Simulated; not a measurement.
```xyz
13

B    -1.2094   -1.7825    1.0523
C     0.0464    1.5562    0.4330
H    -2.3280   -2.0209    0.6912
H    -0.6784   -2.4114    1.9246
N    -0.5280   -0.7775    0.4592
C     0.1009    0.1492   -0.0881
C     0.9526   -0.0835   -1.3024
H    -0.6036    1.6226    1.3032
H    -0.3185    2.2335   -0.3448
H     1.0502    1.8964    0.7045
H     1.9850    0.2188   -1.1033
H     0.5972    0.5307   -2.1352
H     0.9337   -1.1316   -1.5943
```

The product side of a reaction path; geometry: PBE0-D4/def2-TZVP.

The calculation used RKS PBE0-D4/def2-TZVPP.

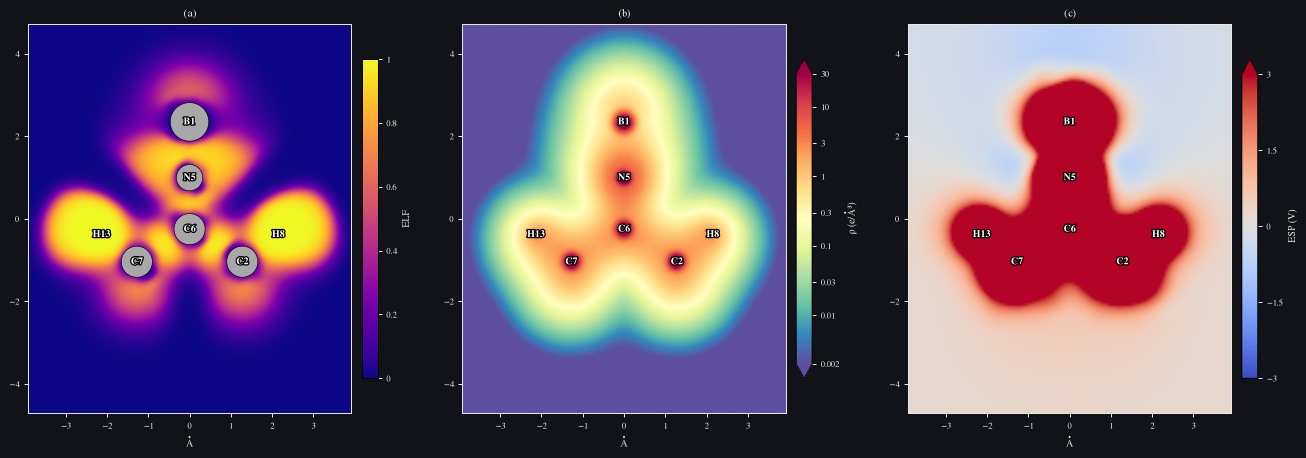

C₃H₈BN. (a) ELF; (b) total electron density; (c) electrostatic potential on the plane of atoms C6, C7 and H13. Grey discs cover the atomic cores in the ELF map.

### What does the map show?

The plane passes through B, C, N and H nuclei. C–N (1.25 Å): the density is about 3 e/Å³ at the midpoint; the ELF peaks at about 0.90 between the atoms; a short, multiple covalent bond. B–N (1.35 Å): the density is about 2 e/Å³ at the midpoint; the ELF peaks at about 0.90 between the atoms; a short, strongly polar bond. C–C (1.50 Å): the density is about 1.8 e/Å³ at the midpoint; the ELF peaks at about 0.95 between the atoms, as expected for localised, covalent bonding. C–H (1.09 Å): the density is about 2 e/Å³ at the midpoint; the ELF climbs to about 1 towards the hydrogen, as it does in any bond to H (an ordinary covalent bond to hydrogen). Outside the dense part of the molecule the potential is most negative (−0.8 V) near H4, which lies off the plane.

Time and hardware: the PBE0-D4/def2-TZVPP run behind this (13 atoms in its input) took 2 s of wall time on 4 threads of Arm Neoverse V2. Launch command: `dft run in.yaml --threads 4 --pin off --events-out ev --progress --plain --max-ram 9574MiB`. The host was shared, so the time is rough. The program was a development build.
